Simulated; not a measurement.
# Transmission: Cu chain with one O atom in line

The transmission of a Cu chain with one O atom in line, at zero bias (PBE). The grey steps count the channels that the perfect lead has open at each energy, the most that could pass. Both spins are treated alike.

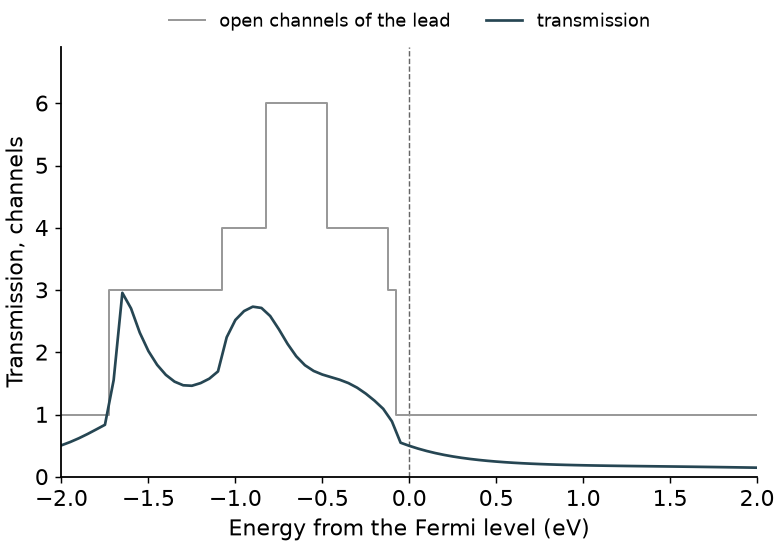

At the Fermi level the lead offers one channel for each spin, of which 0.498 gets through. That makes a conductance of 0.498 G₀ (G₀ = 2e²/h). The leads are straight, evenly spaced chains, which a free chain of such atoms needn't be.

Values given without a source come from calculations.

Run time: 4 min on 1 thread of Intel Xeon Platinum 8259CL at 2.50GHz (Skylake/Cascade Lake), shared host (SCF and transmission, PBE, Cu12O, 13 atoms, k-mesh 1×1×3, cutoff 420 eV).
